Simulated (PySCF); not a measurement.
# C4H12OSi2 (SMILES [SiH3]COC1C[SiH2]C1): what the fields show

Input file:

```
{"job": {"kind": "nmr", "xc": "PBE0", "basis": "pcSseg-1"}, "charge": 0, "multiplicity": 1}
Si    -3.277529     0.098873     0.390810
C     -1.657450     0.081122    -0.605230
O     -0.663857    -0.297191     0.325022
C      0.619999    -0.452988    -0.224519
C      1.604303    -0.990145     0.828902
Si     2.918539     0.284242     0.291097
C      1.342404     0.860071    -0.616885
H     -3.161332     1.089304     1.459598
H     -3.501425    -1.234529     0.944876
H     -4.368151     0.463620    -0.519810
H     -1.686796    -0.637032    -1.438282
H     -1.423114     1.060737    -1.043179
H      0.564489    -1.126882    -1.094783
H      1.806839    -2.053807     0.739175
H      1.199725    -0.811160     1.822911
H      3.961790    -0.244134    -0.589595
H      3.475554     1.159774     1.320330
H      1.379683     1.046507    -1.687829
H      0.856525     1.712867    -0.145266
```

Command:

```sh
OMP_NUM_THREADS=1 python probes_run.py task.json out
```

Geometry: GFN2-xTB.

These are results of PySCF 2.14.0, PBE0/pcSseg-1, SCF density, gas phase, non-relativistic, not measurements.

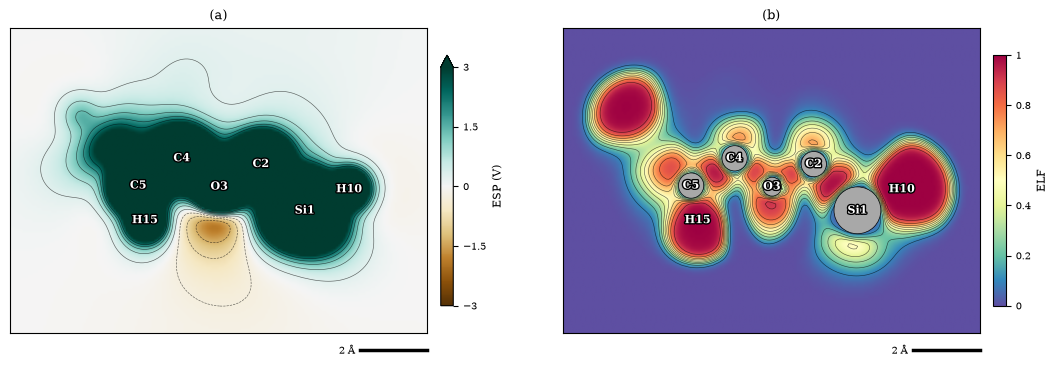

Figure 1. (a) electrostatic potential; (b) ELF on the plane of atoms C2, O3 and C4. Grey discs cover the atomic cores in the ELF map.

Q: Interpret the plot.

A: Atoms in the plane: Si, C, O and H. C–O (1.41 Å): the ELF peaks at about 0.85 between the atoms: a polar covalent bond. C–C (1.54 Å): the ELF peaks at about 0.95 between the atoms: localised, covalent bonding. C–Si (1.90 Å): the ELF peaks at about 1 between the atoms, as expected for a covalent bond. C–H (1.09 Å): the ELF climbs to about 1 towards the hydrogen, as it does in any bond to H: a covalent bond by its length. Si–H (1.47 Å): the ELF climbs to about 1 towards the hydrogen. The ELF also peaks beside O3, away from the bonds: lone-pair regions. In this plane, outside the dense part of the molecule, the potential is most negative (−1.9 V) near O3.

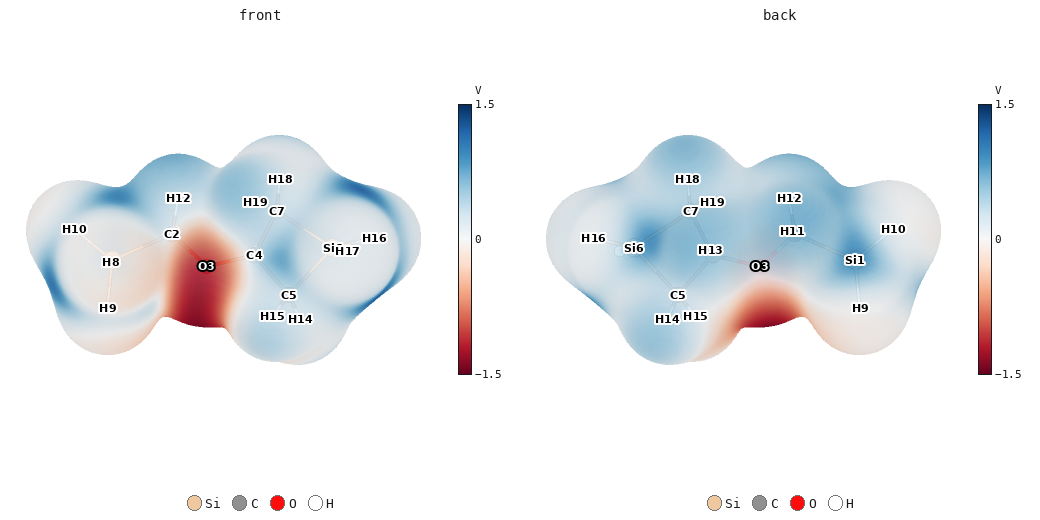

Figure 2. The molecular electrostatic potential painted on the density surface at 0.002 e/bohr³, seen from the front and from behind; red is negative and blue positive.

Q: Where is the surface potential most negative and most positive?

A: The most negative region (about −1.3 V) lies over O3, the most positive (about +1.1 V) over Si1 and Si6. O3 is a likely acceptor of a hydrogen bond.

Timing: the PBE0/pcSseg-1 NMR shielding run behind this (19 atoms in its input) needed 43 s of wall time on one thread of Arm Neoverse V1, with a peak memory of 0.85 GiB. The host was shared with other jobs, which can slow a run.
